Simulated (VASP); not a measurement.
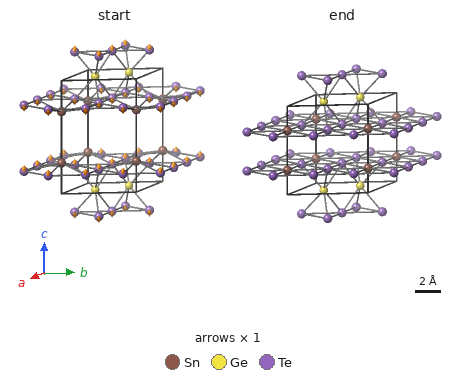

The structure of crystalline SnGeTe3 (a generated structure, set up in P6/mmm) before (left) and after (right) a relaxation, at one scale. The orange arrows give the displacements (the part carried along by the change of the cell is left out), at their true length.

A ball-and-stick model of the cell of the calculation, seen slightly off an axis.

The run lets cell and atoms move.

The calculation used Kohn-Sham DFT of a periodic cell, PBE, VASP PAW PBE potentials, recommended in VASP 6.6.1.

Input
```
SYSTEM = SnGeTe3
PREC     = Normal         ! precision mode
ENCUT    = 520            ! plane-wave cutoff, eV
EDIFF    = 1E-4           ! SCF threshold, eV
ISMEAR   = 0              ! smearing method
SIGMA    = 0.15           ! smearing width, eV
LREAL    = Auto         
LASPH    = .TRUE.         ! aspherical terms in the spheres
NELM     = 60             ! most SCF steps
ALGO     = Fast           ! electronic algorithm
ISIF     = 3              ! what is computed and relaxed
LWAVE    = .FALSE.        ! write WAVECAR
LCHARG   = .FALSE.        ! write CHGCAR
GGA      = PE             ! functional
IBRION   = 2              ! ionic algorithm
NSW      = 24             ! ionic steps
EDIFFG   = -0.08          ! ionic threshold
```

Launched with:
```bash
cat potpaw_PBE.64/Sn_d/POTCAR potpaw_PBE.64/Ge_d/POTCAR potpaw_PBE.64/Te/POTCAR > POTCAR
mpirun -np 1 vasp_std > vasp.out
```

Q: Summarise the run.

A: The relaxation stopped without meeting its thresholds, so the last structure isn't shown to be converged. The largest moves relative to the cell, 0.53 Å, are those of Te atoms. By element the largest moves are Te 0.53 Å, Sn 0.03 Å. Ge stays in place. The volume changes by −9.2 %, with a = b 6.302 → 6.791 Å (+7.8 %), c 9.518 → 7.442 Å (−21.8 %). Some distances before and after: Te–Te 5.559 → 3.278 Å, Te–Te 3.151 → 3.396 Å, Sn–Te 3.211 → 3.396 Å, Ge–Te 2.688 → 2.860 Å. Among the angles between lasting bonds that change: Te–Sn–Te 157.8° → 179.3°, Te–Sn–Te 116.4° → 120.0°. The space group stays P6/mmm (No. 191). After 23 geometry steps the energy has fallen by 258 meV per atom. The largest force component goes from 1.3 to 0.34 eV/Å. Pressure: 9.99 GPa at the start and 2.39 GPa at the end. It ran on 1 thread of Intel(R) Xeon(R) Platinum 8559C (Emerald Rapids), with other jobs on the host.

Limits of the set-up: layers or molecules are held without a dispersion correction, so their spacing is unreliable.

Timing: the PBE cell relaxation behind this (10 atoms in its input) lasted 10 min of wall time on one MPI rank of Intel Xeon Platinum 8559C (Emerald Rapids). The machine was shared, so the time is rough.
